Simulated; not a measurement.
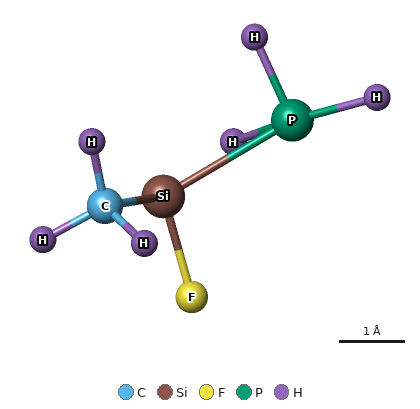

**Figure 1.** The starting structure (ball-and-stick view, seen at an oblique angle). Bond lengths as drawn: C–H 1.10 Å, C–Si 1.90 Å, F–Si 1.65 Å, H–P 1.42 to 1.60 Å and P–Si 2.33 Å.

Run report: CH6FPSi, molecular dynamics (part 1 of 3)

CH6FPSi, computed with UKS B3LYP-D4/def2-SVP.

It belongs to a series of runs on one base structure; here: dynamics from the highest image of the converged band.

**The program's output**
```
Engine: dft, x86_64-unknown-linux-gnu
Functional definition: B3LYP
  parameter a0 = 0.2
  parameter ax = 0.72
  parameter ac = 0.81
  exchange = (1 - a0 - ax)*slater_x + ax*b88_x + a0*exact_x
  correlation = (1 - ac)*vwn_rpa_c + ac*lyp_c
977 factors; integrals over basis functions are off by at most 3.8e-4 eV
mean field evaluation 1: about -21003.2560 eV, gradient 3.8e1 eV
mean field evaluation 2: about -20994.6754 eV, gradient 5.5e1 eV
mean field evaluation 4: about -21009.4122 eV, gradient 5.2e0 eV
mean field evaluation 8: about -21009.6356 eV, gradient 1.1e-1 eV
mean field evaluation 16: about -21009.6356 eV, gradient 9.9e-6 eV
mean field -21009.63564576 eV, -772.0898691391 hartree, gradient 9.9e-6 eV, S^2 0.000000; 1 other end points of the search recorded, 0 dependent functions left out
the calculation of the forces begins
reference -21009.63589122 eV, -772.0898781596 hartree; 25, 25 occupied and 69, 69 virtual orbitals, 977 factors
md step     0: t =     0.00 fs  T =   100.0 K  F+E_penalty+E_count = -21009.98505206 eV  E_kin = 0.103408 eV  conserved = -21009.88164406 eV  (37 SCF iters)
these checks for a lower state are left out or cut short: starts, cluster_reference, orbital_swaps, neighbouring_geometries, increment
977 factors; integrals over basis functions are off by at most 3.9e-4 eV
mean field -21009.63453034 eV, -772.0898281482 hartree, gradient 1.2e-5 eV, S^2 0.000000; 0 other end points of the search recorded, 0 dependent functions left out
the calculation of the forces begins
reference -21009.63477562 eV, -772.0898371623 hartree; 25, 25 occupied and 69, 69 virtual orbitals, 977 factors
md step     1: t =     0.50 fs  T =    99.0 K  F+E_penalty+E_count = -21009.98397880 eV  E_kin = 0.102347 eV  conserved = -21009.88163216 eV  (31 SCF iters)
[... from here on the SCF iterations and repeated set-up lines of each step are left out, up to the last step ...]
md step     2: t =     1.00 fs  T =    96.1 K  F+E_penalty+E_count = -21009.98102072 eV  E_kin = 0.099421 eV  conserved = -21009.88160005 eV  (31 SCF iters)
md step     3: t =     1.50 fs  T =    92.0 K  F+E_penalty+E_count = -21009.97668457 eV  E_kin = 0.095129 eV  conserved = -21009.88155586 eV  (30 SCF iters)
md step     4: t =     2.00 fs  T =    87.2 K  F+E_penalty+E_count = -21009.97166545 eV  E_kin = 0.090154 eV  conserved = -21009.88151118 eV  (30 SCF iters)
md step     5: t =     2.50 fs  T =    82.4 K  F+E_penalty+E_count = -21009.96666573 eV  E_kin = 0.085189 eV  conserved = -21009.88147698 eV  (31 SCF iters)
md step     6: t =     3.00 fs  T =    78.1 K  F+E_penalty+E_count = -21009.96222409 eV  E_kin = 0.080764 eV  conserved = -21009.88145974 eV  (30 SCF iters)
md step     7: t =     3.50 fs  T =    74.6 K  F+E_penalty+E_count = -21009.95861469 eV  E_kin = 0.077155 eV  conserved = -21009.88145922 eV  (29 SCF iters)
md step     8: t =     4.00 fs  T =    71.9 K  F+E_penalty+E_count = -21009.95584981 eV  E_kin = 0.074381 eV  conserved = -21009.88146910 eV  (30 SCF iters)
md step     9: t =     4.50 fs  T =    69.9 K  F+E_penalty+E_count = -21009.95377771 eV  E_kin = 0.072298 eV  conserved = -21009.88147980 eV  (30 SCF iters)
md step    10: t =     5.00 fs  T =    68.4 K  F+E_penalty+E_count = -21009.95223150 eV  E_kin = 0.070749 eV  conserved = -21009.88148235 eV  (30 SCF iters)
md step    11: t =     5.50 fs  T =    67.4 K  F+E_penalty+E_count = -21009.95116980 eV  E_kin = 0.069698 eV  conserved = -21009.88147148 eV  (30 SCF iters)
md step    12: t =     6.00 fs  T =    67.0 K  F+E_penalty+E_count = -21009.95076040 eV  E_kin = 0.069313 eV  conserved = -21009.88144707 eV  (30 SCF iters)
md step    13: t =     6.50 fs  T =    67.7 K  F+E_penalty+E_count = -21009.95138389 eV  E_kin = 0.069970 eV  conserved = -21009.88141369 eV  (31 SCF iters)
md step    14: t =     7.00 fs  T =    69.8 K  F+E_penalty+E_count = -21009.95356380 eV  E_kin = 0.072185 eV  conserved = -21009.88137852 eV  (31 SCF iters)
md step    15: t =     7.50 fs  T =    74.0 K  F+E_penalty+E_count = -21009.95785282 eV  E_kin = 0.076504 eV  conserved = -21009.88134916 eV  (29 SCF iters)
md step    16: t =     8.00 fs  T =    80.6 K  F+E_penalty+E_count = -21009.96471412 eV  E_kin = 0.083383 eV  conserved = -21009.88133105 eV  (31 SCF iters)
md step    17: t =     8.50 fs  T =    90.0 K  F+E_penalty+E_count = -21009.97443702 eV  E_kin = 0.093111 eV  conserved = -21009.88132556 eV  (29 SCF iters)
md step    18: t =     9.00 fs  T =   102.3 K  F+E_penalty+E_count = -21009.98711591 eV  E_kin = 0.105786 eV  conserved = -21009.88132965 eV  (30 SCF iters)
md step    19: t =     9.50 fs  T =   117.4 K  F+E_penalty+E_count = -21010.00270163 eV  E_kin = 0.121366 eV  conserved = -21009.88133580 eV  (30 SCF iters)
md step    20: t =    10.00 fs  T =   135.2 K  F+E_penalty+E_count = -21010.02111894 eV  E_kin = 0.139785 eV  conserved = -21009.88133433 eV  (30 SCF iters)
md step    21: t =    10.50 fs  T =   155.8 K  F+E_penalty+E_count = -21010.04242173 eV  E_kin = 0.161107 eV  conserved = -21009.88131487 eV  (30 SCF iters)
md step    22: t =    11.00 fs  T =   179.6 K  F+E_penalty+E_count = -21010.06695335 eV  E_kin = 0.185684 eV  conserved = -21009.88126931 eV  (31 SCF iters)
md step    23: t =    11.50 fs  T =   207.2 K  F+E_penalty+E_count = -21010.09547237 eV  E_kin = 0.214279 eV  conserved = -21009.88119348 eV  (31 SCF iters)
md step    24: t =    12.00 fs  T =   239.9 K  F+E_penalty+E_count = -21010.12921085 eV  E_kin = 0.248121 eV  conserved = -21009.88108948 eV  (37 SCF iters)
md step    25: t =    12.50 fs  T =   279.3 K  F+E_penalty+E_count = -21010.16983525 eV  E_kin = 0.288868 eV  conserved = -21009.88096744 eV  (32 SCF iters)
md step    26: t =    13.00 fs  T =   327.3 K  F+E_penalty+E_count = -21010.21929902 eV  E_kin = 0.338438 eV  conserved = -21009.88086077 eV  (30 SCF iters, 3 dispersion substeps)
md step    27: t =    13.50 fs  T =   385.7 K  F+E_penalty+E_count = -21010.27960789 eV  E_kin = 0.398840 eV  conserved = -21009.88076743 eV  (30 SCF iters, 3 dispersion substeps)
md step    28: t =    14.00 fs  T =   456.3 K  F+E_penalty+E_count = -21010.35257481 eV  E_kin = 0.471877 eV  conserved = -21009.88069782 eV  (29 SCF iters, 3 dispersion substeps)
md step    29: t =    14.50 fs  T =   540.6 K  F+E_penalty+E_count = -21010.43963602 eV  E_kin = 0.558977 eV  conserved = -21009.88065889 eV  (28 SCF iters, 3 dispersion substeps)
md step    30: t =    15.00 fs  T =   639.3 K  F+E_penalty+E_count = -21010.54175621 eV  E_kin = 0.661100 eV  conserved = -21009.88065624 eV  (29 SCF iters, 3 dispersion substeps)
md step    31: t =    15.50 fs  T =   753.0 K  F+E_penalty+E_count = -21010.65938554 eV  E_kin = 0.778690 eV  conserved = -21009.88069571 eV  (29 SCF iters, 3 dispersion substeps)
md step    32: t =    16.00 fs  T =   881.6 K  F+E_penalty+E_count = -21010.79241531 eV  E_kin = 0.911632 eV  conserved = -21009.88078285 eV  (29 SCF iters, 3 dispersion substeps)
md step    33: t =    16.50 fs  T =  1024.3 K  F+E_penalty+E_count = -21010.94011453 eV  E_kin = 1.059192 eV  conserved = -21009.88092243 eV  (29 SCF iters, 3 dispersion substeps)
md step    34: t =    17.00 fs  T =  1179.7 K  F+E_penalty+E_count = -21011.10106012 eV  E_kin = 1.219948 eV  conserved = -21009.88111250 eV  (27 SCF iters, 3 dispersion substeps)
md step    35: t =    17.50 fs  T =  1345.9 K  F+E_penalty+E_count = -21011.27310117 eV  E_kin = 1.391751 eV  conserved = -21009.88134970 eV  (28 SCF iters, 3 dispersion substeps)
md step    36: t =    18.00 fs  T =  1519.9 K  F+E_penalty+E_count = -21011.45332964 eV  E_kin = 1.571692 eV  conserved = -21009.88163768 eV  (27 SCF iters, 3 dispersion substeps)
md step    37: t =    18.50 fs  T =  1698.1 K  F+E_penalty+E_count = -21011.63798889 eV  E_kin = 1.755997 eV  conserved = -21009.88199146 eV  (27 SCF iters, 3 dispersion substeps)
md step    38: t =    19.00 fs  T =  1875.9 K  F+E_penalty+E_count = -21011.82227910 eV  E_kin = 1.939846 eV  conserved = -21009.88243263 eV  (27 SCF iters, 3 dispersion substeps)
md step    39: t =    19.50 fs  T =  2047.4 K  F+E_penalty+E_count = -21012.00015280 eV  E_kin = 2.117191 eV  conserved = -21009.88296146 eV  (26 SCF iters, 3 dispersion substeps)
md step    40: t =    20.00 fs  T =  2205.7 K  F+E_penalty+E_count = -21012.16442010 eV  E_kin = 2.280883 eV  conserved = -21009.88353757 eV  (26 SCF iters, 3 dispersion substeps)
md step    41: t =    20.50 fs  T =  2343.5 K  F+E_penalty+E_count = -21012.30741662 eV  E_kin = 2.423338 eV  conserved = -21009.88407857 eV  (26 SCF iters, 3 dispersion substeps)
md step    42: t =    21.00 fs  T =  2454.1 K  F+E_penalty+E_count = -21012.42219866 eV  E_kin = 2.537708 eV  conserved = -21009.88449018 eV  (26 SCF iters, 3 dispersion substeps)
md step    43: t =    21.50 fs  T =  2532.8 K  F+E_penalty+E_count = -21012.50386030 eV  E_kin = 2.619157 eV  conserved = -21009.88470376 eV  (26 SCF iters, 3 dispersion substeps)
md step    44: t =    22.00 fs  T =  2577.9 K  F+E_penalty+E_count = -21012.55044658 eV  E_kin = 2.665742 eV  conserved = -21009.88470424 eV  (26 SCF iters, 3 dispersion substeps)
md step    45: t =    22.50 fs  T =  2590.3 K  F+E_penalty+E_count = -21012.56312994 eV  E_kin = 2.678605 eV  conserved = -21009.88452513 eV  (26 SCF iters, 3 dispersion substeps)
md step    46: t =    23.00 fs  T =  2573.7 K  F+E_penalty+E_count = -21012.54564287 eV  E_kin = 2.661412 eV  conserved = -21009.88423079 eV  (26 SCF iters, 3 dispersion substeps)
md step    47: t =    23.50 fs  T =  2532.9 K  F+E_penalty+E_count = -21012.50313485 eV  E_kin = 2.619247 eV  conserved = -21009.88388752 eV  (27 SCF iters, 3 dispersion substeps)
md step    48: t =    24.00 fs  T =  2473.1 K  F+E_penalty+E_count = -21012.44091170 eV  E_kin = 2.557371 eV  conserved = -21009.88354035 eV  (26 SCF iters, 3 dispersion substeps)
md step    49: t =    24.50 fs  T =  2398.9 K  F+E_penalty+E_count = -21012.36390758 eV  E_kin = 2.480693 eV  conserved = -21009.88321430 eV  (27 SCF iters, 3 dispersion substeps)
md step    50: t =    25.00 fs  T =  2315.0 K  F+E_penalty+E_count = -21012.27688098 eV  E_kin = 2.393944 eV  conserved = -21009.88293673 eV  (27 SCF iters, 3 dispersion substeps)
md step    51: t =    25.50 fs  T =  2225.4 K  F+E_penalty+E_count = -21012.18395006 eV  E_kin = 2.301237 eV  conserved = -21009.88271303 eV  (29 SCF iters, 3 dispersion substeps)
md step    52: t =    26.00 fs  T =  2132.9 K  F+E_penalty+E_count = -21012.08814537 eV  E_kin = 2.205630 eV  conserved = -21009.88251531 eV  (27 SCF iters, 3 dispersion substeps)
md step    53: t =    26.50 fs  T =  2040.4 K  F+E_penalty+E_count = -21011.99225919 eV  E_kin = 2.109924 eV  conserved = -21009.88233545 eV  (28 SCF iters, 3 dispersion substeps)
md step    54: t =    27.00 fs  T =  1950.6 K  F+E_penalty+E_count = -21011.89929421 eV  E_kin = 2.017111 eV  conserved = -21009.88218323 eV  (27 SCF iters, 3 dispersion substeps)
md step    55: t =    27.50 fs  T =  1866.3 K  F+E_penalty+E_count = -21011.81200380 eV  E_kin = 1.929942 eV  conserved = -21009.88206216 eV  (28 SCF iters, 3 dispersion substeps)
md step    56: t =    28.00 fs  T =  1789.6 K  F+E_penalty+E_count = -21011.73258371 eV  E_kin = 1.850612 eV  conserved = -21009.88197122 eV  (28 SCF iters, 3 dispersion substeps)
md step    57: t =    28.50 fs  T =  1722.1 K  F+E_penalty+E_count = -21011.66265147 eV  E_kin = 1.780741 eV  conserved = -21009.88191091 eV  (27 SCF iters, 3 dispersion substeps)
md step    58: t =    29.00 fs  T =  1664.7 K  F+E_penalty+E_count = -21011.60326671 eV  E_kin = 1.721383 eV  conserved = -21009.88188336 eV  (28 SCF iters, 3 dispersion substeps)
md step    59: t =    29.50 fs  T =  1617.9 K  F+E_penalty+E_count = -21011.55491714 eV  E_kin = 1.673027 eV  conserved = -21009.88188993 eV  (29 SCF iters, 3 dispersion substeps)
md step    60: t =    30.00 fs  T =  1581.7 K  F+E_penalty+E_count = -21011.51749339 eV  E_kin = 1.635564 eV  conserved = -21009.88192938 eV  (28 SCF iters, 3 dispersion substeps)
md step    61: t =    30.50 fs  T =  1555.3 K  F+E_penalty+E_count = -21011.49026519 eV  E_kin = 1.608266 eV  conserved = -21009.88199952 eV  (29 SCF iters, 3 dispersion substeps)
md step    62: t =    31.00 fs  T =  1537.4 K  F+E_penalty+E_count = -21011.47185660 eV  E_kin = 1.589760 eV  conserved = -21009.88209681 eV  (28 SCF iters, 3 dispersion substeps)
md step    63: t =    31.50 fs  T =  1526.2 K  F+E_penalty+E_count = -21011.46037101 eV  E_kin = 1.578165 eV  conserved = -21009.88220587 eV  (28 SCF iters, 3 dispersion substeps)
md step    64: t =    32.00 fs  T =  1519.9 K  F+E_penalty+E_count = -21011.45405039 eV  E_kin = 1.571738 eV  conserved = -21009.88231221 eV  (28 SCF iters, 3 dispersion substeps)
md step    65: t =    32.50 fs  T =  1517.6 K  F+E_penalty+E_count = -21011.45180797 eV  E_kin = 1.569357 eV  conserved = -21009.88245123 eV  (28 SCF iters, 3 dispersion substeps)
md step    66: t =    33.00 fs  T =  1517.7 K  F+E_penalty+E_count = -21011.45206248 eV  E_kin = 1.569412 eV  conserved = -21009.88265014 eV  (28 SCF iters, 3 dispersion substeps)
md step    67: t =    33.50 fs  T =  1517.7 K  F+E_penalty+E_count = -21011.45236122 eV  E_kin = 1.569442 eV  conserved = -21009.88291881 eV  (28 SCF iters, 3 dispersion substeps)
md step    68: t =    34.00 fs  T =  1515.1 K  F+E_penalty+E_count = -21011.45005120 eV  E_kin = 1.566741 eV  conserved = -21009.88330985 eV  (27 SCF iters, 3 dispersion substeps)
md step    69: t =    34.50 fs  T =  1505.3 K  F+E_penalty+E_count = -21011.44050581 eV  E_kin = 1.556647 eV  conserved = -21009.88385859 eV  (27 SCF iters, 3 dispersion substeps)
md step    70: t =    35.00 fs  T =  1481.2 K  F+E_penalty+E_count = -21011.41621233 eV  E_kin = 1.531704 eV  conserved = -21009.88450858 eV  (27 SCF iters, 3 dispersion substeps)
md step    71: t =    35.50 fs  T =  1434.6 K  F+E_penalty+E_count = -21011.36856580 eV  E_kin = 1.483476 eV  conserved = -21009.88509010 eV  (27 SCF iters, 3 dispersion substeps)
md step    72: t =    36.00 fs  T =  1359.4 K  F+E_penalty+E_count = -21011.29105345 eV  E_kin = 1.405754 eV  conserved = -21009.88529956 eV  (28 SCF iters, 3 dispersion substeps)
md step    73: t =    36.50 fs  T =  1256.3 K  F+E_penalty+E_count = -21011.18385222 eV  E_kin = 1.299101 eV  conserved = -21009.88475105 eV  (27 SCF iters, 3 dispersion substeps)
md step    74: t =    37.00 fs  T =  1137.1 K  F+E_penalty+E_count = -21011.05906288 eV  E_kin = 1.175845 eV  conserved = -21009.88321794 eV  (26 SCF iters, 3 dispersion substeps)
md step    75: t =    37.50 fs  T =  1027.1 K  F+E_penalty+E_count = -21010.94309038 eV  E_kin = 1.062096 eV  conserved = -21009.88099476 eV  (27 SCF iters, 3 dispersion substeps)
md step    76: t =    38.00 fs  T =   959.5 K  F+E_penalty+E_count = -21010.87123101 eV  E_kin = 0.992169 eV  conserved = -21009.87906220 eV  (26 SCF iters, 3 dispersion substeps)
md step    77: t =    38.50 fs  T =   961.5 K  F+E_penalty+E_count = -21010.87284822 eV  E_kin = 0.994236 eV  conserved = -21009.87861197 eV  (26 SCF iters, 3 dispersion substeps)
md step    78: t =    39.00 fs  T =  1038.8 K  F+E_penalty+E_count = -21010.95434682 eV  E_kin = 1.074250 eV  conserved = -21009.88009723 eV  (27 SCF iters, 3 dispersion substeps)
md step    79: t =    39.50 fs  T =  1170.4 K  F+E_penalty+E_count = -21011.09303833 eV  E_kin = 1.210263 eV  conserved = -21009.88277538 eV  (27 SCF iters, 3 dispersion substeps)
md step    80: t =    40.00 fs  T =  1317.7 K  F+E_penalty+E_count = -21011.24787905 eV  E_kin = 1.362561 eV  conserved = -21009.88531817 eV  (27 SCF iters, 3 dispersion substeps)
md step    81: t =    40.50 fs  T =  1442.7 K  F+E_penalty+E_count = -21011.37867391 eV  E_kin = 1.491891 eV  conserved = -21009.88678325 eV  (28 SCF iters, 3 dispersion substeps)
md step    82: t =    41.00 fs  T =  1521.4 K  F+E_penalty+E_count = -21011.46023903 eV  E_kin = 1.573231 eV  conserved = -21009.88700794 eV  (28 SCF iters, 3 dispersion substeps)
md step    83: t =    41.50 fs  T =  1546.5 K  F+E_penalty+E_count = -21011.48559283 eV  E_kin = 1.599236 eV  conserved = -21009.88635679 eV  (28 SCF iters, 3 dispersion substeps)
md step    84: t =    42.00 fs  T =  1524.0 K  F+E_penalty+E_count = -21011.46126032 eV  E_kin = 1.575948 eV  conserved = -21009.88531256 eV  (27 SCF iters, 3 dispersion substeps)
md step    85: t =    42.50 fs  T =  1466.3 K  F+E_penalty+E_count = -21011.40046308 eV  E_kin = 1.516235 eV  conserved = -21009.88422823 eV  (28 SCF iters, 3 dispersion substeps)
md step    86: t =    43.00 fs  T =  1387.4 K  F+E_penalty+E_count = -21011.31793559 eV  E_kin = 1.434653 eV  conserved = -21009.88328296 eV  (28 SCF iters, 3 dispersion substeps)
md step    87: t =    43.50 fs  T =  1300.5 K  F+E_penalty+E_count = -21011.22730597 eV  E_kin = 1.344775 eV  conserved = -21009.88253126 eV  (29 SCF iters, 3 dispersion substeps)
md step    88: t =    44.00 fs  T =  1216.9 K  F+E_penalty+E_count = -21011.14033959 eV  E_kin = 1.258365 eV  conserved = -21009.88197455 eV  (29 SCF iters, 3 dispersion substeps)
md step    89: t =    44.50 fs  T =  1145.8 K  F+E_penalty+E_count = -21011.06646441 eV  E_kin = 1.184878 eV  conserved = -21009.88158613 eV  (29 SCF iters, 3 dispersion substeps)
md step    90: t =    45.00 fs  T =  1093.2 K  F+E_penalty+E_count = -21011.01179316 eV  E_kin = 1.130424 eV  conserved = -21009.88136905 eV  (29 SCF iters, 3 dispersion substeps)
md step    91: t =    45.50 fs  T =  1058.1 K  F+E_penalty+E_count = -21010.97545104 eV  E_kin = 1.094203 eV  conserved = -21009.88124848 eV  (27 SCF iters, 3 dispersion substeps)
md step    92: t =    46.00 fs  T =  1037.9 K  F+E_penalty+E_count = -21010.95434681 eV  E_kin = 1.073232 eV  conserved = -21009.88111503 eV  (28 SCF iters, 3 dispersion substeps)
md step    93: t =    46.50 fs  T =  1035.3 K  F+E_penalty+E_count = -21010.95162471 eV  E_kin = 1.070561 eV  conserved = -21009.88106365 eV  (30 SCF iters, 3 dispersion substeps)
md step    94: t =    47.00 fs  T =  1053.2 K  F+E_penalty+E_count = -21010.97014617 eV  E_kin = 1.089062 eV  conserved = -21009.88108388 eV  (29 SCF iters, 3 dispersion substeps)
md step    95: t =    47.50 fs  T =  1092.1 K  F+E_penalty+E_count = -21011.01045695 eV  E_kin = 1.129318 eV  conserved = -21009.88113916 eV  (28 SCF iters, 3 dispersion substeps)
md step    96: t =    48.00 fs  T =  1151.5 K  F+E_penalty+E_count = -21011.07198340 eV  E_kin = 1.190778 eV  conserved = -21009.88120532 eV  (29 SCF iters, 3 dispersion substeps)
md step    97: t =    48.50 fs  T =  1230.6 K  F+E_penalty+E_count = -21011.15380250 eV  E_kin = 1.272530 eV  conserved = -21009.88127263 eV  (27 SCF iters, 3 dispersion substeps)
md step    98: t =    49.00 fs  T =  1328.3 K  F+E_penalty+E_count = -21011.25489781 eV  E_kin = 1.373551 eV  conserved = -21009.88134723 eV  (28 SCF iters, 3 dispersion substeps)
md step    99: t =    49.50 fs  T =  1443.4 K  F+E_penalty+E_count = -21011.37402131 eV  E_kin = 1.492570 eV  conserved = -21009.88145175 eV  (27 SCF iters, 3 dispersion substeps)
md step   100: t =    50.00 fs  T =  1573.9 K  F+E_penalty+E_count = -21011.50917740 eV  E_kin = 1.627557 eV  conserved = -21009.88162007 eV  (28 SCF iters, 3 dispersion substeps)
md step   101: t =    50.50 fs  T =  1716.7 K  F+E_penalty+E_count = -21011.65710368 eV  E_kin = 1.775231 eV  conserved = -21009.88187282 eV  (28 SCF iters, 3 dispersion substeps)
md step   102: t =    51.00 fs  T =  1868.3 K  F+E_penalty+E_count = -21011.81421007 eV  E_kin = 1.931992 eV  conserved = -21009.88221833 eV  (28 SCF iters, 3 dispersion substeps)
md step   103: t =    51.50 fs  T =  2025.2 K  F+E_penalty+E_count = -21011.97696484 eV  E_kin = 2.094215 eV  conserved = -21009.88274943 eV  (27 SCF iters, 3 dispersion substeps)
md step   104: t =    52.00 fs  T =  2180.4 K  F+E_penalty+E_count = -21012.13821970 eV  E_kin = 2.254719 eV  conserved = -21009.88350087 eV  (27 SCF iters, 3 dispersion substeps)
md step   105: t =    52.50 fs  T =  2324.5 K  F+E_penalty+E_count = -21012.28827009 eV  E_kin = 2.403766 eV  conserved = -21009.88450435 eV  (27 SCF iters, 3 dispersion substeps)
md step   106: t =    53.00 fs  T =  2445.3 K  F+E_penalty+E_count = -21012.41449041 eV  E_kin = 2.528680 eV  conserved = -21009.88581046 eV  (27 SCF iters, 3 dispersion substeps)
md step   107: t =    53.50 fs  T =  2525.6 K  F+E_penalty+E_count = -21012.49889684 eV  E_kin = 2.611624 eV  conserved = -21009.88727235 eV  (26 SCF iters, 3 dispersion substeps)
md step   108: t =    54.00 fs  T =  2546.5 K  F+E_penalty+E_count = -21012.52172933 eV  E_kin = 2.633241 eV  conserved = -21009.88848819 eV  (26 SCF iters, 3 dispersion substeps)
md step   109: t =    54.50 fs  T =  2494.9 K  F+E_penalty+E_count = -21012.46865028 eV  E_kin = 2.579876 eV  conserved = -21009.88877398 eV  (26 SCF iters, 3 dispersion substeps)
md step   110: t =    55.00 fs  T =  2372.6 K  F+E_penalty+E_count = -21012.34079436 eV  E_kin = 2.453417 eV  conserved = -21009.88737717 eV  (27 SCF iters, 3 dispersion substeps)
md step   111: t =    55.50 fs  T =  2205.5 K  F+E_penalty+E_count = -21012.16479920 eV  E_kin = 2.280676 eV  conserved = -21009.88412308 eV  (27 SCF iters, 3 dispersion substeps)
```

The B3LYP-D4/def2-SVP dynamics run behind this (10 atoms in its input) took 11 min of wall time on 2 threads of Intel Xeon Platinum 8259CL (Skylake/Cascade Lake), with a peak memory of 0.28 GiB. Launch command: `dft run input.yaml --threads 2 --pin off --max-ram 3072MiB --backend cpu --events-out ev --progress --plain --runs-dir out`. The host was shared, and the program was a development build.
